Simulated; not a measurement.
# Electron bands of VBr₃ monolayer by spin

VBr₃ monolayer; a = 6.470 Å in the plane. Calculated with the PBE+U functional (a plane-wave cutoff of 420 eV and 12 × 12 × 1 k-points). The cell of 8 atoms carries a moment of 4.00 μB. Zero is the Fermi level, the same for both spins.

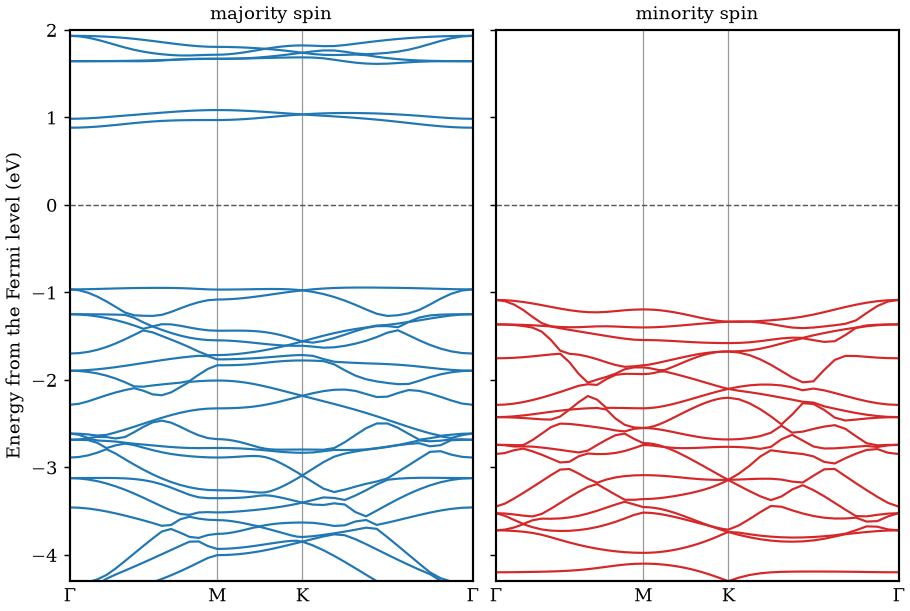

The majority spin has a gap of 1.83 eV at the Fermi level on these lines, from −0.94 to 0.88 eV. The minority spin has a gap of 3.20 eV at the Fermi level on these lines, from −1.09 to 2.11 eV. The bands are those of this one magnetic state; whether another order of the moments lies lower isn't tested here. Spin–orbit coupling isn't included.

The run (SCF, bands and DOS, PBE+U-D3(BJ), spin-polarised, VBr3, 8 atoms, k-mesh 12×12×1, cutoff 420 eV) took 8.1 min on 4 threads of Arm Neoverse V1, shared host.
